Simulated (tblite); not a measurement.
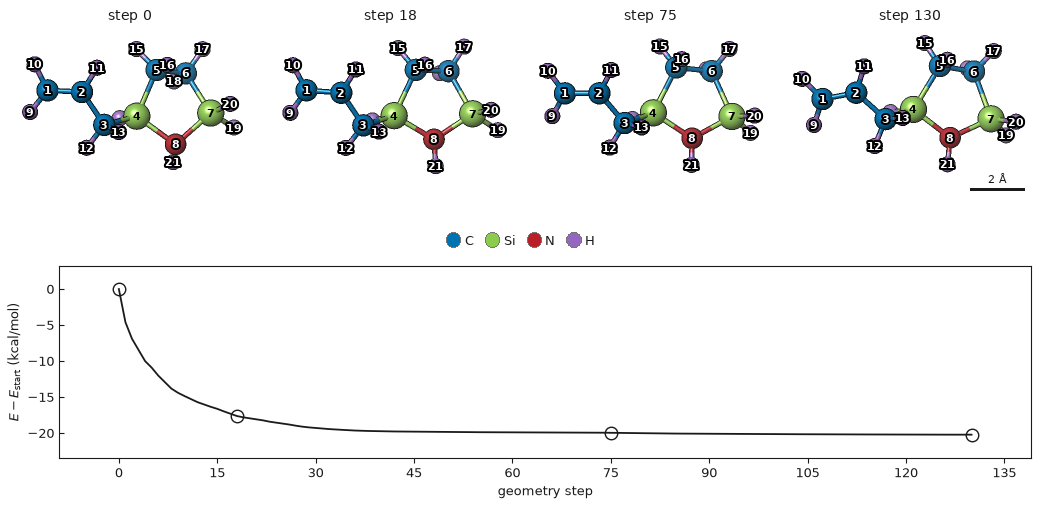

Frames of a relaxation of C5H13NSi2, marked on the history of the run. A ball-and-stick model, seen at a tilt.

The calculation used GFN2-xTB geometry optimisation, gas phase in tblite. 

### Describe the path.

The largest move after the best rigid fit is that of an H atom, 0.79 Å. By element the largest moves are H 0.79 Å, N 0.40 Å, C 0.38 Å, Si 0.33 Å. Near-neighbour distances that change, for instance: N–Si 1.802 → 1.733 Å, H–N 1.056 → 1.004 Å, C–Si 1.864 → 1.907 Å, H–Si 1.446 → 1.474 Å. Bond angles that change, for instance: Si–N–H 104.4° → 121.6°, Si–N–Si 101.3° → 117.5°, Si–N–H 107.9° → 120.8°. Among other motions, torsion angles change about C–Si by about 20°, C–Si by about 20°. Over 130 geometry steps the energy falls by 20.2 kcal/mol. The run took 1.2 s on 1 thread of Intel(R) Xeon(R) Platinum 8488C (shared host). From step 0 to 18: an H atom moves most (0.55 Å), energy −17.6 kcal/mol. From step 18 to 75: an H atom moves most (0.37 Å), energy −2.32 kcal/mol. From step 75 to 130: an H atom moves most (0.43 Å), energy −0.26 kcal/mol.
